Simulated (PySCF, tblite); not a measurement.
**C₅H₁₄B₂O₂: geometry, infrared bands and NMR shifts**

Wanted: the infrared bands and NMR shifts of C₅H₁₄B₂O₂ (`BOB(C)OC(C)(C)C`), by calculation.

Programs: tblite 0.8.0 and PySCF 2.14.0, with density-fitted response routines of our own. Each step states its level of theory. These are calculated values for one molecule in the gas phase, unless marked as measured. Atoms are numbered from 0 throughout.

## (1) Starting geometry

23 atoms, charge 0, multiplicity 1; geometry from: force field or distance geometry start.

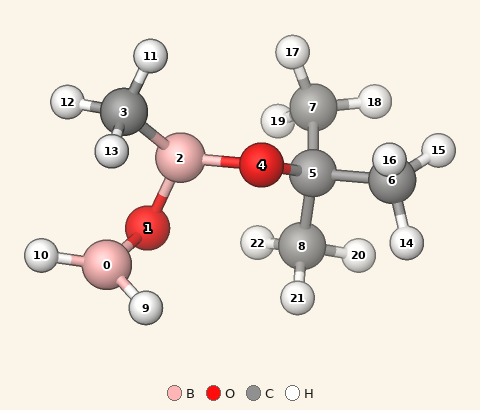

The starting geometry (boron pink, oxygen red, carbon grey, hydrogen white), atoms numbered.

## (2) Geometry optimisation with GFN2-xTB

The job: settings as JSON, then the geometry in Å.

```
{"job": {"kind": "relax", "xc": "GFN2-xTB", "basis": "xTB"}, "charge": 0, "multiplicity": 1}
B      2.776700     1.108100    -0.119900
O      1.488900     0.997700    -0.839300
B      1.083000    -0.391500    -0.574000
C      2.233200    -1.461500    -0.707000
O      0.147800    -0.552600     0.549300
C     -1.098000    -0.021900     0.311400
C     -1.892200    -0.292400     1.586500
C     -1.809400    -0.614200    -0.854300
C     -1.109200     1.473800     0.112700
H      2.676800     1.452000     1.017600
H      3.819500     0.925200    -0.610900
H      1.835500    -2.504800    -0.591800
H      2.776400    -1.340200    -1.660000
H      2.976800    -1.218800     0.091300
H     -1.908100     0.679900     2.139000
H     -2.953800    -0.543700     1.386000
H     -1.384800    -1.066100     2.208100
H     -1.471400    -1.639200    -1.110100
H     -2.906400    -0.606500    -0.600300
H     -1.695300     0.025700    -1.748200
H     -2.183400     1.810600     0.285000
H     -0.545300     1.999100     0.908700
H     -0.862300     1.808200    -0.897000
```

Started as:

```
> OMP_NUM_THREADS=1 python probes_run.py task.json out
```

The driver reads the jobs from task.json and runs them one after another.

Output:

```text
step      E/eV     max force
  0    -775.03176    4.112
  1    -775.81638    2.303
  2    -776.15653    1.773
  3    -776.27856    1.101
  4    -776.43379    0.874
  5    -776.48656    0.804
  6    -776.63274    0.651
  7    -776.69325    0.662
  8    -776.77254    0.637
  9    -776.83561    0.653
 10    -776.90319    0.733
 11    -776.96612    0.846
 12    -777.03081    0.775
 13    -777.10038    0.571
 14    -777.17849    0.653
 15    -777.24680    0.672
 16    -777.31235    0.915
 17    -777.37728    0.868
 18    -777.42480    0.494
 19    -777.45983    0.433
 20    -777.49426    0.534
 21    -777.53214    0.473
 22    -777.57017    0.403
 23    -777.60126    0.374
 24    -777.62940    0.453
 25    -777.65215    0.450
 26    -777.67245    0.311
 27    -777.68742    0.245
 28    -777.69627    0.247
 29    -777.70666    0.295
 30    -777.71512    0.213
 31    -777.72401    0.188
 32    -777.72869    0.177
 33    -777.73610    0.178
 34    -777.74355    0.176
 35    -777.75162    0.189
 36    -777.75917    0.200
 37    -777.76722    0.227
 38    -777.77509    0.210
 39    -777.78195    0.173
 40    -777.78808    0.152
 41    -777.79380    0.198
 42    -777.79894    0.160
 43    -777.80289    0.178
 44    -777.80616    0.126
 45    -777.80932    0.112
 46    -777.81241    0.122
 47    -777.81563    0.140
 48    -777.81893    0.147
 49    -777.82302    0.147
 50    -777.82859    0.149
 51    -777.83607    0.167
 52    -777.84431    0.200
 53    -777.85126    0.294
 54    -777.85432    0.254
 55    -777.86132    0.193
 56    -777.86534    0.174
 57    -777.87027    0.130
 58    -777.87308    0.114
 59    -777.87654    0.123
 60    -777.87970    0.135
 61    -777.88216    0.110
 62    -777.88371    0.079
 63    -777.88537    0.079
 64    -777.88740    0.101
 65    -777.88965    0.096
 66    -777.89162    0.090
 67    -777.89318    0.090
 68    -777.89453    0.089
 69    -777.89577    0.097
 70    -777.89713    0.069
 71    -777.89859    0.080
 72    -777.89948    0.080
 73    -777.90045    0.062
 74    -777.90125    0.063
 75    -777.90203    0.060
 76    -777.90274    0.058
 77    -777.90340    0.055
 78    -777.90394    0.053
 79    -777.90444    0.046
 80    -777.90495    0.048
 81    -777.90559    0.067
 82    -777.90635    0.073
 83    -777.90722    0.069
 84    -777.90788    0.055
 85    -777.90842    0.050
 86    -777.90880    0.048
 87    -777.90935    0.040
 88    -777.90984    0.052
 89    -777.91029    0.047
 90    -777.91057    0.031
 91    -777.91077    0.038
 92    -777.91093    0.030
 93    -777.91111    0.032
 94    -777.91131    0.029
 95    -777.91155    0.030
 96    -777.91176    0.033
 97    -777.91191    0.030
 98    -777.91204    0.023
 99    -777.91218    0.028
100    -777.91233    0.028
101    -777.91246    0.031
102    -777.91258    0.028
103    -777.91270    0.029
104    -777.91289    0.041
105    -777.91317    0.048
106    -777.91349    0.040
107    -777.91377    0.036
108    -777.91399    0.037
109    -777.91423    0.042
110    -777.91452    0.040
111    -777.91476    0.028
112    -777.91488    0.015
113    -777.91493    0.015
114    -777.91497    0.017
115    -777.91502    0.015
116    -777.91508    0.023
117    -777.91515    0.020
118    -777.91523    0.021
119    -777.91533    0.021
120    -777.91544    0.021
121    -777.91553    0.020
122    -777.91562    0.018
123    -777.91571    0.021
124    -777.91581    0.021
125    -777.91591    0.022
126    -777.91600    0.019
127    -777.91609    0.021
128    -777.91617    0.019
129    -777.91626    0.022
130    -777.91636    0.026
131    -777.91652    0.031
132    -777.91676    0.039
133    -777.91713    0.050
134    -777.91772    0.060
135    -777.91857    0.070
136    -777.91965    0.069
137    -777.92076    0.077
138    -777.92143    0.124
139    -777.92254    0.063
140    -777.92322    0.050
141    -777.92407    0.102
142    -777.92522    0.076
143    -777.92669    0.114
144    -777.92816    0.087
145    -777.92926    0.091
146    -777.93099    0.079
147    -777.93390    0.096
148    -777.93547    0.098
149    -777.93674    0.082
150    -777.93766    0.115
151    -777.93876    0.069
152    -777.93952    0.060
153    -777.94037    0.067
154    -777.94120    0.060
155    -777.94186    0.110
156    -777.94266    0.087
157    -777.94415    0.085
158    -777.94604    0.109
159    -777.94801    0.131
160    -777.95022    0.126
161    -777.95287    0.119
162    -777.95640    0.138
163    -777.96197    0.148
164    -777.96702    0.181
165    -777.97139    0.137
166    -777.97424    0.216
167    -777.97450    0.297
168    -777.97854    0.164
169    -777.98094    0.207
170    -777.98390    0.121
171    -777.98749    0.131
172    -777.98884    0.107
173    -777.99036    0.086
174    -777.99179    0.088
175    -777.99272    0.080
176    -777.99352    0.049
177    -777.99403    0.044
178    -777.99437    0.038
179    -777.99473    0.040
180    -777.99498    0.040
181    -777.99526    0.043
182    -777.99558    0.042
183    -777.99590    0.040
184    -777.99625    0.037
185    -777.99656    0.030
186    -777.99682    0.033
187    -777.99705    0.029
188    -777.99723    0.032
189    -777.99737    0.033
190    -777.99753    0.033
191    -777.99767    0.028
192    -777.99781    0.028
193    -777.99794    0.024
194    -777.99807    0.036
195    -777.99820    0.035
196    -777.99835    0.028
197    -777.99853    0.031
198    -777.99877    0.028
199    -777.99904    0.029
200    -777.99930    0.022
201    -777.99951    0.024
202    -777.99966    0.023
203    -777.99979    0.022
204    -777.99988    0.018
205    -777.99995    0.015
206    -777.99999    0.013
207    -778.00002    0.012
208    -778.00005    0.009
```

The steps of the relaxation: (not every step is listed)

```
step  energy from step 0 (eV)  largest force (eV/Å)
   0                   0.0000                4.1120
   1                  -0.7846                2.3029
   2                  -1.1248                1.7729
   3                  -1.2468                1.1008
   4                  -1.4020                0.8738
   5                  -1.4548                0.8035
   6                  -1.6010                0.6514
   7                  -1.6615                0.6621
   8                  -1.7408                0.6367
  27                  -2.6557                0.2446
  46                  -2.7807                0.1218
  65                  -2.8579                0.0963
  84                  -2.8761                0.0547
 103                  -2.8809                0.0294
 122                  -2.8839                0.0181
 141                  -2.8923                0.1016
 160                  -2.9185                0.1259
 179                  -2.9630                0.0400
 198                  -2.9670                0.0283
 203                  -2.9680                0.0218
 204                  -2.9681                0.0179
 205                  -2.9682                0.0150
 206                  -2.9682                0.0127
 207                  -2.9683                0.0118
 208                  -2.9683                0.0087
```

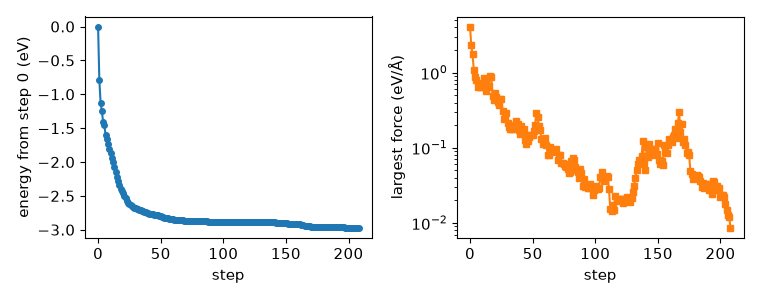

Energy and force, step by step.

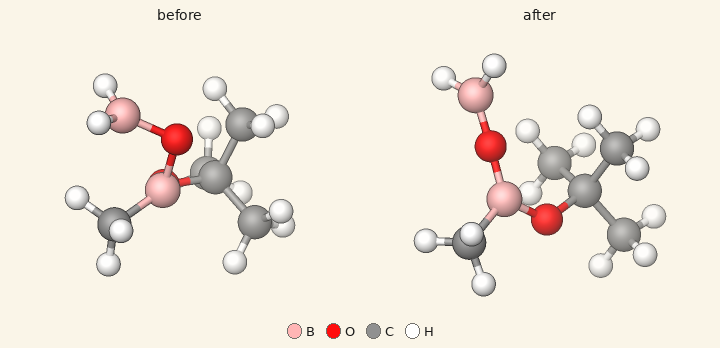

Before and after, at one scale.

Close pairs (by a distance rule), those that changed most:

```
  bond  before (Å)  after (Å)  change (Å)
 B0–O1       1.479      1.298      -0.181
 O1–B2       1.471      1.332      -0.139
 B2–O4       1.470      1.350      -0.120
 O4–C5       1.375      1.428      +0.053
C8–H20       1.139      1.087      -0.052
 C5–C7       1.489      1.533      +0.045
C7–H18       1.126      1.086      -0.040
C3–H11       1.122      1.085      -0.038
```

The end geometry stands in the next job.

## (3) Vibrational analysis with GFN2-xTB

The job: settings as JSON, then the geometry in Å.

```
{"job": {"kind": "ir", "xc": "GFN2-xTB", "basis": "xTB"}, "charge": 0, "multiplicity": 1}
B      2.296045     1.454679     1.042486
O      1.783877     0.445367     0.407106
B      1.298453    -0.615408    -0.235934
C      2.306502    -1.733743    -0.786440
O     -0.014730    -0.826627    -0.469851
C     -1.126342    -0.013268    -0.094142
C     -1.203285     0.115100     1.430498
C     -2.366635    -0.747411    -0.617633
C     -1.024984     1.369384    -0.745508
H      2.441222     1.399288     2.216777
H      2.599678     2.433180     0.448687
H      1.768105    -2.561039    -1.236504
H      2.976306    -1.319409    -1.535648
H      2.928005    -2.127189     0.013885
H     -0.343902     0.660208     1.811324
H     -2.109734     0.643423     1.715048
H     -1.216892    -0.874468     1.881898
H     -2.414111    -1.742826    -0.184424
H     -3.269247    -0.201366    -0.358727
H     -2.308279    -0.847128    -1.698035
H     -1.915487     1.951104    -0.521225
H     -0.153078     1.902650    -0.376416
H     -0.936241     1.262484    -1.824205
```

Output:

```text
mode    cm-1     km/mol
  1      38.6      0.54
  2      53.9      0.10
  3      90.0      0.01
  4     100.9      1.15
  5     108.5      0.71
  6     153.4      0.39
  7     154.0      0.02
  8     214.9      0.02
  9     221.2      0.00
 10     262.5      0.29
 11     298.3      2.13
 12     303.4      0.10
 13     334.5      0.32
 14     400.0      1.57
 15     411.1      2.26
 16     416.8      5.61
 17     490.9     18.56
 18     551.9      3.83
 19     686.0     14.42
 20     785.5      0.95
 21     855.8      1.87
 22     879.6     76.19
 23     891.5    121.06
 24     945.1      3.10
 25     946.4      1.89
 26     949.2      0.19
 27     958.4     14.05
 28     959.0     40.41
 29    1031.7      0.04
 30    1032.2      0.47
 31    1094.4    139.71
 32    1207.4     37.22
 33    1216.9    428.33
 34    1241.8     43.68
 35    1247.2     45.07
 36    1269.4    229.58
 37    1376.0     18.76
 38    1392.1      6.73
 39    1393.6      9.58
 40    1413.9      7.42
 41    1470.0      0.12
 42    1484.8      0.50
 43    1488.8      0.70
 44    1489.2      2.05
 45    1490.1      2.29
 46    1492.2      0.44
 47    1492.9      1.59
 48    1507.2      5.23
 49    1543.6    574.76
 50    2495.3    227.65
 51    2500.9    201.13
 52    3032.6     21.75
 53    3034.3     19.95
 54    3036.1      7.34
 55    3037.3      6.25
 56    3038.6     22.92
 57    3041.2     22.45
 58    3047.5     55.56
 59    3048.0     66.61
 60    3051.2      2.49
 61    3051.6     17.82
 62    3055.3     46.25
 63    3067.7     24.06
```

Which atoms move in the most intense modes:

```
cm⁻¹  km/mol                                 atoms
 880    76.2  H12 31 %, H13 27 %, B2 19 %, C3 18 %
 892   121.1            H9 36 %, H10 36 %, B0 26 %
1094   139.7            B2 54 %, H9 10 %, H10 10 %
1217   428.3   B2 27 %, O4 20 %, H9 18 %, H10 18 %
1269   229.6   B2 34 %, H9 16 %, H10 16 %, O4 13 %
1544   574.8             O1 56 %, B0 31 %, B2 12 %
2495   227.7            H9 71 %, H10 19 %, B0 10 %
2501   201.1                     H10 74 %, H9 22 %
```

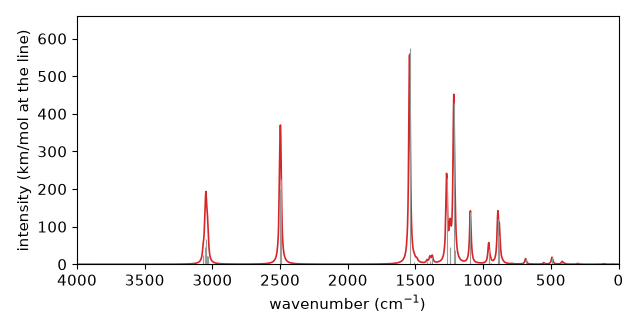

The infrared spectrum from these modes, unscaled. Lines are broadened to a width of 14 cm⁻¹ (Lorentzian).

## (4) NMR shieldings: PBE0/pcSseg-1

Same as in step 3 but for these lines:

```diff
@@ -1,2 +1,2 @@
-{"job": {"kind": "ir", "xc": "GFN2-xTB", "basis": "xTB"}, "charge": 0, "multiplicity": 1}
+{"job": {"kind": "nmr", "xc": "PBE0", "basis": "pcSseg-1"}, "charge": 0, "multiplicity": 1}
 B      2.296045     1.454679     1.042486
```

Method: GIAO PBE0/pcSseg-1 NMR shielding, non-relativistic, gas phase.

Output:

```text
coarse grid: 18456 points
cycle   1  E = -398.4916752008  dE =  9.748e-01  |g| = 8.883e-01  |ddm| = 3.931e+00
cycle   2  E = -398.3521519672  dE =  1.395e-01  |g| = 1.249e+00  |ddm| = 1.531e+00
cycle   3  E = -398.6435128286  dE = -2.914e-01  |g| = 1.424e-01  |ddm| = 1.022e+00
cycle   4  E = -398.6475516505  dE = -4.039e-03  |g| = 3.323e-02  |ddm| = 1.161e-01
cycle   5  E = -398.6478033581  dE = -2.517e-04  |g| = 5.780e-03  |ddm| = 2.746e-02
cycle   6  E = -398.6478111688  dE = -7.811e-06  |g| = 1.994e-03  |ddm| = 5.536e-03
final grid: 176080 points
cycle   7  E = -398.7226878445  dE = -8.975e-05  |g| = 1.440e-02  |ddm| = 4.679e-02
cycle   8  E = -398.7226536668  dE =  3.418e-05  |g| = 2.015e-02  |ddm| = 2.158e-02
cycle   9  E = -398.7227299476  dE = -7.628e-05  |g| = 1.879e-03  |ddm| = 1.274e-02
cycle  10  E = -398.7227306976  dE = -7.500e-07  |g| = 3.479e-04  |ddm| = 1.864e-03
cycle  11  E = -398.7227307186  dE = -2.097e-08  |g| = 1.649e-04  |ddm| = 3.930e-04
cycle  12  E = -398.7227307234  dE = -4.810e-09  |g| = 5.334e-05  |ddm| = 1.398e-04
cycle  13  E = -398.7227307239  dE = -5.390e-10  |g| = 9.867e-06  |ddm| = 3.747e-05
converged SCF energy = -398.7227307239

GIAO shielding tensors (ppm)
atom      isotropic    diamagn.    paramagn.     s11        s22        s33       span
  0 B       58.362     196.543    -138.181     10.610     53.387    111.089    100.479
  1 O       52.822     393.283    -340.461    -83.598     27.939    214.124    297.722
  2 B       75.651     197.471    -121.821     52.234     82.367     92.352     40.118
  3 C      183.695     253.511     -69.816    172.363    181.092    197.630     25.267
  4 O      156.691     399.815    -243.124     66.719    146.575    256.778    190.059
  5 C      111.714     240.279    -128.565     89.015     91.576    154.551     65.536
  6 C      155.247     251.031     -95.784    136.952    144.199    184.590     47.638
  7 C      152.215     247.662     -95.447    131.613    139.449    185.583     53.970
  8 C      155.472     250.972     -95.500    138.080    143.715    184.622     46.542
  9 H       26.124      30.922      -4.798     25.349     25.525     27.498      2.149
 10 H       26.128      30.903      -4.775     25.353     25.562     27.470      2.116
 11 H       31.472      31.811      -0.339     26.721     30.606     37.091     10.370
 12 H       31.387      29.737       1.650     27.721     28.820     37.620      9.898
 13 H       31.461      29.677       1.784     27.670     28.979     37.735     10.064
 14 H       29.817      33.793      -3.976     25.176     30.059     34.217      9.042
 15 H       30.608      32.151      -1.543     26.909     28.220     36.695      9.785
 16 H       30.295      32.344      -2.049     27.554     27.922     35.408      7.854
 17 H       30.122      30.750      -0.628     26.893     28.076     35.396      8.502
 18 H       30.811      30.677       0.134     27.247     28.478     36.708      9.461
 19 H       30.141      30.754      -0.613     26.899     28.090     35.432      8.533
 20 H       30.603      32.133      -1.530     26.941     28.194     36.675      9.734
 21 H       29.803      33.775      -3.972     25.112     30.078     34.220      9.107
 22 H       30.309      32.329      -2.021     27.480     27.978     35.468      7.988
```

Wall time 58 s (1 thread of Arm Neoverse V2, shared host); peak memory 1 GiB.

Shifts follow as δ = σ(reference) − σ, with reference shieldings (ppm) from runs at the same level and on the same kind of geometry: ¹H TMS 31.72, ¹³C TMS 186.9, ¹⁷O H2O 336.1, ¹¹B BF3·OEt2 100.1. The references are single molecules in the gas phase, so shifts against H2O, NH3, PH3, H3PO4 or CFCl3 are not on the usual liquid scales and can be off by tens of ppm. Atoms listed in one row are averaged.

```
                             atoms                               environment  σ (ppm)  δ (ppm)  δ scaled to CDCl3
                                C5  fully substituted sp3 carbon bonded to O    111.7     75.2               71.5
                        C6, C7, C8                             methyl carbon    154.3     32.6               29.9
                                C3                 methyl carbon bonded to B    183.7      3.2                1.2
                           H9, H10           hydrogen on a boron bonded to O    26.13     5.59                  –
H14, H15, H16, H17, H18 and 4 more               hydrogen on a methyl carbon    30.28     1.44               1.46
                     H11, H12, H13   hydrogen on a methyl carbon bonded to B    31.44     0.28               0.37
                                B0                    boron bonded to O, 2 H     58.4     41.7                  –
                                B2                    boron bonded to C, 2 O     75.7     24.4                  –
                                O1                      oxygen bonded to 2 B     52.8    283.3                  –
                                O4                     oxygen bonded to C, B    156.7    179.4                  –
```

The scaled column applies a straight-line fit of computed shieldings to shifts measured in CDCl3 (root-mean-square error 0.16 ppm for H, 1.9 ppm for C).

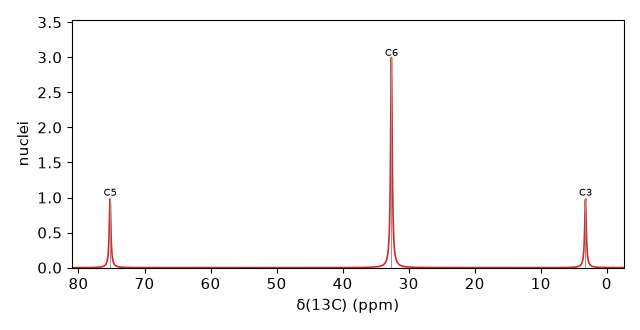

¹³C lines at the computed shifts, without couplings. Lines are broadened to a width of 0.29 ppm (Lorentzian).

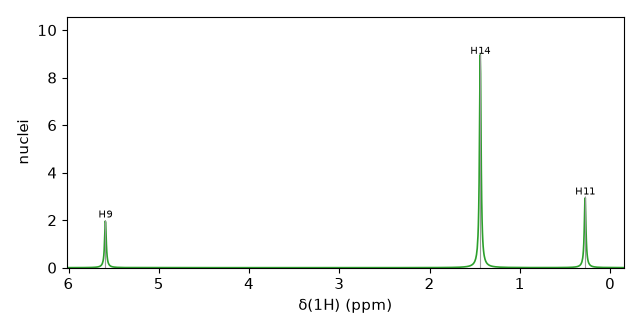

¹H lines at the computed shifts, without couplings. Lines are broadened to a width of 0.02 ppm (Lorentzian).

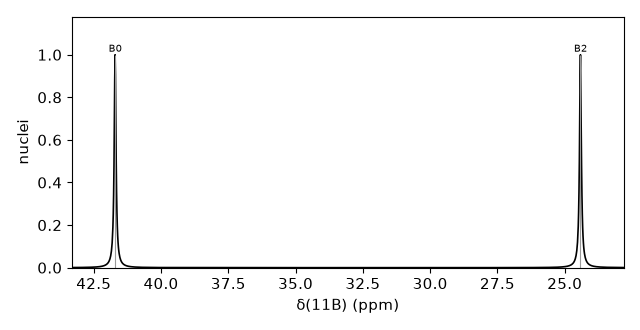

¹¹B lines at the computed shifts, without couplings. Lines are broadened to a width of 0.08 ppm (Lorentzian).

The run also stored atomic charges by several schemes (e):

```
     atoms  Mulliken    IAO  Hirshfeld  ESP fit
        B0      0.24   0.16       0.18     0.43
        O1     -0.38  -0.35      -0.16    -0.38
        B2      0.62   0.50       0.27     0.74
        C3     -0.52  -0.60      -0.21    -0.65
        O4     -0.49  -0.40      -0.16    -0.63
        C5     -0.22   0.25       0.10     0.88
C6, C7, C8     -0.18  -0.42      -0.13    -0.60
```

Hirshfeld charges:

B0 0.18; O1 -0.16; B2 0.27; C3 -0.21; O4 -0.16; C5 0.10; C6 -0.13; C7 -0.13; C8 -0.13; H9 -0.07; H10 -0.07; H11 0.04; H12 0.04; H13 0.04; H14 0.04; H15 0.05; H16 0.04; H17 0.04; H18 0.04; H19 0.04; H20 0.05; H21 0.04; H22 0.04

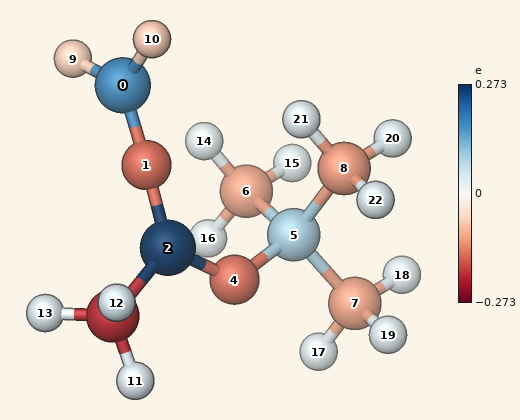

Hirshfeld charges, as colours on the atoms.

Mayer bond orders: B0–O1 1.24, O1–B2 0.99, B2–C3 1.02, B2–O4 1.22, O4–C5 0.79, C5–C6 1.02, C5–C7 1.03, C5–C8 1.02.

The fields below are evaluated on a grid from the run's orbitals.

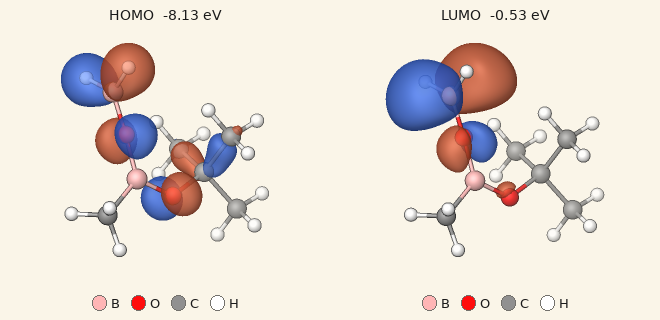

PBE0/pcSseg-1 orbitals near the gap, drawn at the value that encloses 70 % of each; the two colours are the two signs.

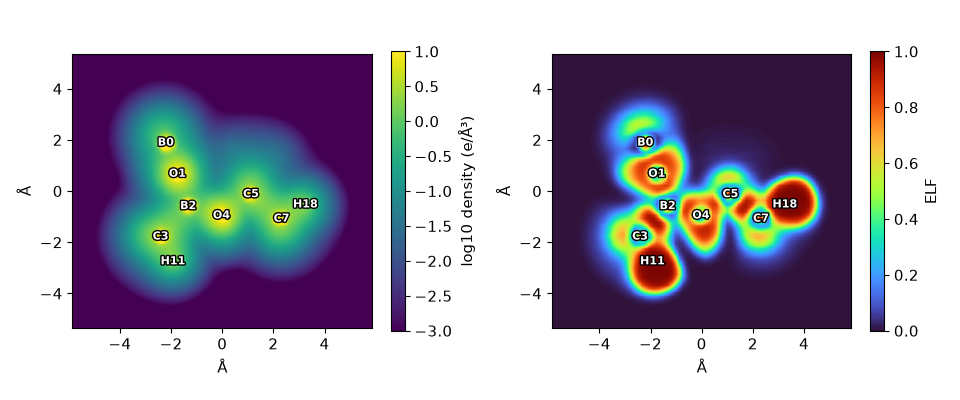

Density (left) and ELF (right) in a plane through or near 9 of the atoms.

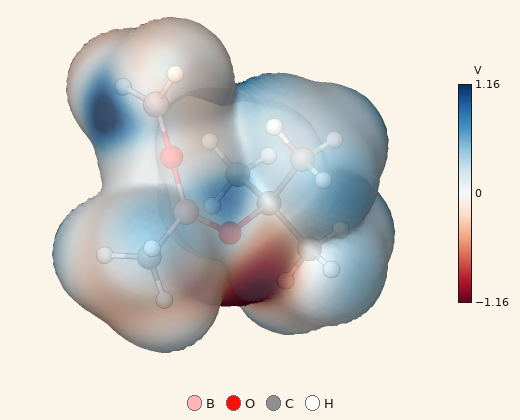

Electrostatic potential on the surface of density 0.002 e/bohr³; red is low, blue high. It runs from -1.16 V near O4 to 1.02 V near B0.

## (5) Summary of results

```
                                                               quantity                  value
                              strongest single infrared mode (GFN2-xTB)  1544 cm⁻¹, 575 km/mol
                                           zero-point energy (GFN2-xTB)         119.2 kcal/mol
¹³C shifts against TMS (PBE0/pcSseg-1, means over atoms taken as alike)    75.2, 32.6, 3.2 ppm
 ¹H shifts against TMS (PBE0/pcSseg-1, means over atoms taken as alike)   5.59, 1.44, 0.28 ppm
                            ¹¹B shifts against BF3·OEt2 (PBE0/pcSseg-1)         41.7, 24.4 ppm
                                 ¹⁷O shifts against H2O (PBE0/pcSseg-1)       283.3, 179.4 ppm
                                  surface potential, least and greatest     -1.16 V and 1.02 V
```

**Reading.** Relaxing lowered the energy by 2.968 eV in 208 steps; the close pair that moved most is B0–O1, from 1.479 to 1.298 Å. No mode is imaginary among the 63: a minimum at this level. The strongest single mode, at 1544 cm⁻¹, moves mainly O1 and B0. GFN2-xTB is a fitted tight-binding method: band positions and strengths are rough. Its intensities can rank the bands wrongly. C5 (fully substituted sp3 carbon bonded to O) lies farthest downfield among carbon, at 75.2 ppm; pulled downfield by the heteroatom. At PBE0/pcSseg-1: The largest span, 298 ppm, is at O1, where the paramagnetic term is -340 ppm. By nearest atom (PBE0/pcSseg-1), the HOMO sits on O1, O4 about 22 % each; H9, H10 about 18 % each and the LUMO on B0 43 %; H9, H10 about 16 % each.
